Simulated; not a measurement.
# How the atoms of TiC vibrate

TiC in the hexagonal space group P6₃/mmc, a = 3.583 Å and c = 4.250 Å. The arrows show how the atoms move in one of the vibrations at the zone centre; half a period later all arrows turn round. Modes computed with PBEsol by linear response (a plane-wave cutoff of 420 eV and 12 × 12 × 10 k-points), at the computed lattice constants.

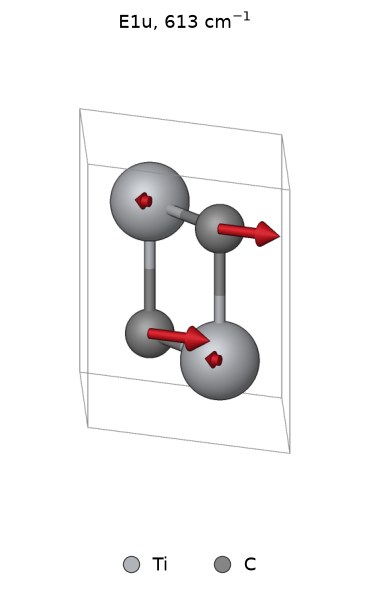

The E1u mode at 613 cm⁻¹ is twofold, so the motion can also point elsewhere; in it C has 80 % of the kinetic energy.

The structure was drawn up for calculations; no measured crystal of this kind stands behind it.

Run time: 25 s on 4 threads of Arm Neoverse V2, shared host (DFPT phonons, PBEsol, TiC, 4 atoms, k-mesh 12×12×10, cutoff 420 eV).
